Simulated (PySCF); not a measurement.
## C4H8S: NMR shielding calculation

System: C4H8S, SMILES C=CSCC.
Method: GIAO wB97X-D/pcSseg-1 NMR shielding, non-relativistic, IEF-PCM chloroform (PySCF 2.14.0).

The geometry comes from this level: GFN2-xTB. Figures and captions count atoms from 1; the log counts them from 0 in places.

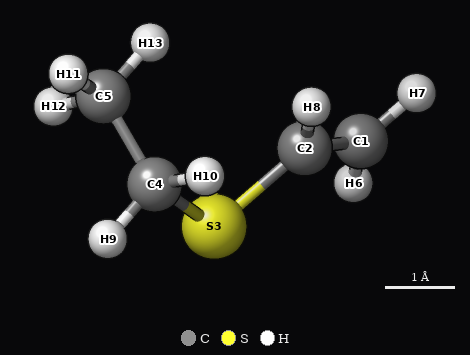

Fig. 1: The structure as given in the input (ball-and-stick view, seen at a tilt; atoms are numbered from 1 in the order of the input).

### Input file
```
{"job": {"xc": "wB97X-D", "basis": "pcSseg-1", "solvent": "chloroform", "kind": "nmr", "pop": true}, "charge": 0, "multiplicity": 1}
C      2.649973     0.191565    -0.171728
C      1.422357     0.096387     0.310593
S      0.396627    -1.312320     0.096347
C     -1.193842    -0.643969     0.702036
C     -1.820024     0.323180    -0.284651
H      3.090573    -0.600297    -0.751189
H      3.252235     1.065341     0.005933
H      0.966906     0.880577     0.896450
H     -1.827411    -1.517929     0.849049
H     -1.007606    -0.173463     1.668058
H     -2.768312     0.688798     0.104848
H     -2.000189    -0.172270    -1.235806
H     -1.165675     1.174885    -0.460478
```

The first line tells a small driver script what to run in PySCF; the rest is the geometry in Å.

Run on 1 CPU thread, shared host.

Launch command:
```bash
OMP_NUM_THREADS=1 python <driver script> task.json out
```

### The program's output
```
coarse grid: 10928 points
cycle   1  E = -555.2562602278  dE =  5.331e-01  |g| = 2.684e-01  |ddm| = 3.099e+00
cycle   2  E = -555.2704451689  dE = -1.418e-02  |g| = 1.941e-01  |ddm| = 4.464e-01
cycle   3  E = -555.2788238563  dE = -8.379e-03  |g| = 3.738e-02  |ddm| = 1.537e-01
cycle   4  E = -555.2792043335  dE = -3.805e-04  |g| = 1.537e-02  |ddm| = 4.784e-02
cycle   5  E = -555.2792659801  dE = -6.165e-05  |g| = 3.269e-03  |ddm| = 1.768e-02
cycle   6  E = -555.2792698499  dE = -3.870e-06  |g| = 1.109e-03  |ddm| = 5.956e-03
final grid: 99560 points
cycle   7  E = -555.3155546186  dE = -1.282e-04  |g| = 4.075e-03  |ddm| = 3.513e-02
cycle   8  E = -555.3155574043  dE = -2.786e-06  |g| = 2.562e-03  |ddm| = 7.156e-03
cycle   9  E = -555.3155587260  dE = -1.322e-06  |g| = 4.341e-04  |ddm| = 2.366e-03
cycle  10  E = -555.3155588030  dE = -7.702e-08  |g| = 1.459e-04  |ddm| = 9.386e-04
cycle  11  E = -555.3155588098  dE = -6.755e-09  |g| = 4.251e-05  |ddm| = 2.586e-04
cycle  12  E = -555.3155588106  dE = -8.213e-10  |g| = 1.576e-05  |ddm| = 8.578e-05
```

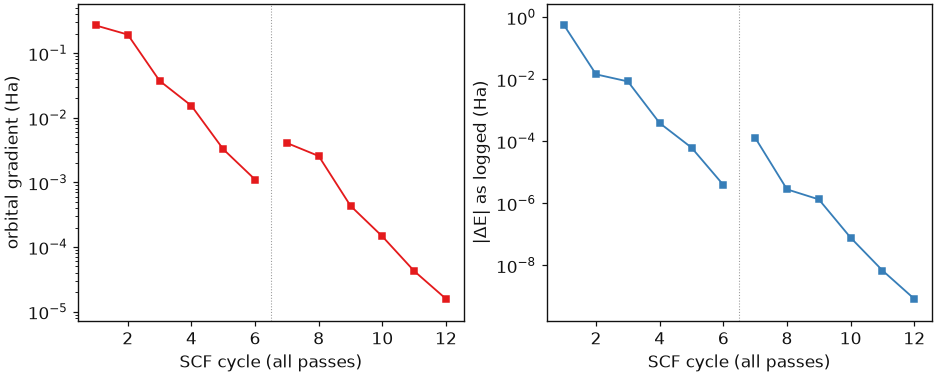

Fig. 2: Convergence of the self-consistent field: orbital gradient and size of the energy change against the SCF cycle. The dotted line marks the change from a coarse to the final integration grid. The first 6 cycles use a coarse grid, the final grid takes over at cycle 7, and the field converges after 12 cycles in all.

```
converged SCF energy = -555.3155588106

GIAO shielding tensors (ppm)
atom      isotropic    diamagn.    paramagn.     s11        s22        s33       span
  0 C       68.835     252.797    -183.963    -47.984     87.732    166.757    214.741
  1 C       39.358     260.789    -221.431    -70.039     54.684    133.430    203.469
  2 S      440.093    1057.893    -617.800    286.607    421.589    612.084    325.477
  3 C      152.393     250.716     -98.322    139.893    144.377    172.910     33.018
  4 C      167.403     248.111     -80.708    148.335    166.959    186.915     38.579
  5 H       26.304      30.569      -4.265     22.929     24.813     31.168      8.239
  6 H       26.183      29.337      -3.154     22.351     25.215     30.984      8.632
  7 H       25.579      33.222      -7.643     23.393     23.576     29.769      6.375
  8 H       29.273      30.067      -0.795     23.696     27.854     36.268     12.572
  9 H       29.104      31.178      -2.074     23.798     28.420     35.093     11.295
 10 H       30.440      28.613       1.826     25.646     27.317     38.356     12.710
 11 H       30.580      30.029       0.552     26.706     28.646     36.389      9.684
 12 H       30.509      31.316      -0.807     25.980     30.422     35.125      9.145
```

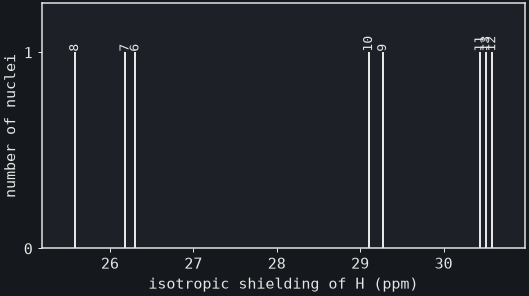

Fig. 3: Isotropic shieldings of the hydrogen nuclei in this fixed geometry, labelled by atom number; shielding grows to the right, so chemical shift grows to the left. The least shielded is H8 (25.6 ppm), the most shielded H12 (30.6 ppm).

### Key numbers

| quantity | value |
| --- | --- |
| outcome | converged |
| total energy | −555.315559 hartree |
| HOMO | −8.02 eV |
| LUMO | 1.99 eV |
| dipole moment | 2.23 D |
| isotropic shielding, C | 39.4 to 167.4 ppm |
| isotropic shielding, S | 440.1 ppm |
| isotropic shielding, H | 25.6 to 30.6 ppm |
| wall time | 22 s |
| peak memory | 0.72 GiB |

Hardware: one thread of Arm Neoverse N1. The machine was shared with other jobs.
